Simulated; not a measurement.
Single-point calculation, with input and output: Al$_{3}$InSb$_{4}$

System: Al$_{3}$InSb$_{4}$ (R3m, 8 atoms in the cell).
Method: DFT, r2SCAN, plane waves, PAW.

The structure was built on a prototype by a generator; it need not be a known phase. The geometry comes from this level: r2SCAN.

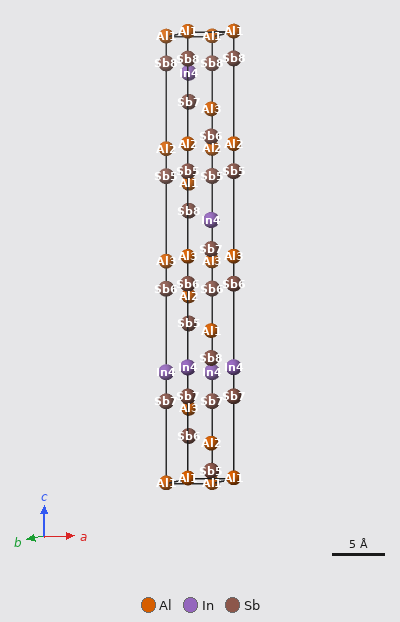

Fig. 1: The structure as given in the input (spheres-only view of the cell 3 times as large as that of the calculation, set on its symmetry axes, seen at an oblique angle; atoms are numbered from 1 in the order of the input). An atom can appear more than once, as a periodic image.

### Input
```yaml
crystal:
  lattice:
    - [2.2170209353, 1.2799976338, 14.4828300871]
    - [-2.2170209353, 1.2799976338, 14.4828300871]
    - [0.0, -2.5599952676, 14.4828300871]
  atoms:
    - { symbol: Al, position: [0.9979892289, -0.0020107711, -0.0020107711] }
    - { symbol: Al, position: [0.2499592477, 0.2499592477, 0.2499592477] }
    - { symbol: Al, position: [0.5017855159, 0.5017855159, 0.5017855159] }
    - { symbol: In, position: [0.7504565003, 0.7504565003, 0.7504565003] }
    - { symbol: Sb, position: [0.3115848424, 0.3115848424, 0.3115848424] }
    - { symbol: Sb, position: [0.5634519718, 0.5634519718, 0.5634519718] }
    - { symbol: Sb, position: [0.8155397826, 0.8155397826, 0.8155397826] }
    - { symbol: Sb, position: [0.0592329103, 0.0592329103, 0.0592329103] }
kpoints:
  mp_grid: { grid: [6, 6, 6] }
hamiltonian:
  xc: r2scan
scf:
  occupations: { method: fixed }
dielectric: {}
```

Run on 4 threads of Intel Xeon (Granite Rapids), 32 GiB of memory available, shared host.

Command:
```bash
dft run input.yaml --threads 4 --pin off --max-ram 6451MiB --backend cpu --events-out ev --progress --plain --runs-dir out
```

### Output
```
Engine: dft, x86_64-unknown-linux-gnu
Pseudopotentials: kind: paw
Pseudopotential: Al, paw, valence charge 3, recommended cutoff 500 eV (meta_gga), Al.paw
Pseudopotential: In, paw, valence charge 13, recommended cutoff 500 eV (meta_gga), In.paw
Pseudopotential: Sb, paw, valence charge 15, recommended cutoff 500 eV (meta_gga), Sb.paw
Functional definition: r2SCAN
  parameter k0 = 0.174
  parameter k1 = 0.065
  parameter a1 = 4.9479
  exchange = r2scan_x(k0 = k0, k1 = k1, a1 = a1)
  correlation = r2scan_c
Error: memory limit exceeded: the `dfpt response` phase of `zone-centre response` needs 8.19 GiB against the run's memory maximum of 6.30 GiB; largest carriers: ion tables 3.18 GiB, response scratch 2.12 GiB, field vectors 0.78 GiB, unmodelled-tail allowance 0.36 GiB, scf state 0.34 GiB; this run sums exchange and correlation at basis.xc_grid: 4, the cube of that many points for each of the dense grid. On files that bring a core charge, response scratch and ion tables hold fields on all of them; on others response scratch grows little with them; f_xc linearisation point stands on all of them where there is room: a lower basis.xc_grid, in every deck of a series, takes less, down to 1, the dense grid itself (not on a resume, whose deck is fixed; beside a core charge retained responses take more at 1), and moves the response's figures (dielectric, § Limitations, phonons.method, § Limitations, and basis.xc_grid in the input reference give some figures); where the plan of --dry-run lists this phase it prices a typed number (where the key is left out runs that use forces, runs that use the stress, dielectric runs by a finite field, finite-displacement phonons, runs of phonons.displacement_patterns under a GGA or a meta-GGA, phonons by method: dfpt, dielectric runs by the response, runs on support functions, runs on PAW files under a meta-GGA or a hybrid on one, runs at kind: all_electron or under a hybrid on a GGA, runs under a text's formulas of a gradient, and runs on PAW files that evaluate rPW86 or Becke's exchange or LYP's correlation can take a finer level, which can go by the root key accuracy; a number is taken as typed); wavefunction blocks cannot be spilled: a `dielectric` calculation is not among those that spill (`scf`, `evaluate`, and `md` and `relax` at a fixed cell)
with nothing else changed it takes a maximum of at least 8.20 GiB, with nothing to spare, and 9.02 GiB leaves up to a tenth: --max-ram 9.02GiB where that set the maximum, else more of the term that did, and with no share typed, where 9.02 GiB is over 0.88 of the host's memory or its container's limit, a share of 0.88 or more that holds the maximum too (--max-ram-frac F), where one does; The budget is ten elevenths of this run's memory maximum, which was set by `override`, `--max-ram`. Only more of that lifts it, as far as the next of its terms, where there is one: `probe`, the memory found free on the host or within its container's limit (plus what this process already holds); `hard-limit-fraction`, `--max-ram-frac`'s share of the host's memory or its container's limit, at most the whole. Or run on fewer --threads (every phase holds memory for each worker), or reduce the deck (k-points, bands, cutoff, basis.xc_grid; a resume cannot: its deck is fixed); --dry-run prints the memory plan (there is none under scf.eigensolver.kind: dense, nor of a phonons: deck that is refused for the q-mesh of its integrals; under relax.cell it leaves out what runs after the relaxation; the manual's page Python interface lists what else it leaves out, under The engine at run.memory_plan())
```

### Outcome

| quantity | value |
| --- | --- |
| outcome | refused by the program |
| space group (tolerance 0.01 Å) | R3m (160) |

### Diagnosis

The program refused the input: “memory limit exceeded: the `dfpt response` phase of `zone-centre response` needs 8.19 GiB against the run's memory maximum of 6.30 GiB; largest carriers: ion tables 3.18 GiB, response scratch 2.12 GiB, field vectors 0.78 GiB, unmodelled-tail allowance 0.36 GiB, scf state 0.34 GiB; this run sums exchange and correlation at basis.xc_grid: 4, the cube of that many points for each of the dense grid …”

Timing: the run behind this (8 atoms in its input) lasted 2.3 s of wall time on 4 threads of Intel Xeon 6975P-C (Granite Rapids). The machine was shared, and the program was a development build.
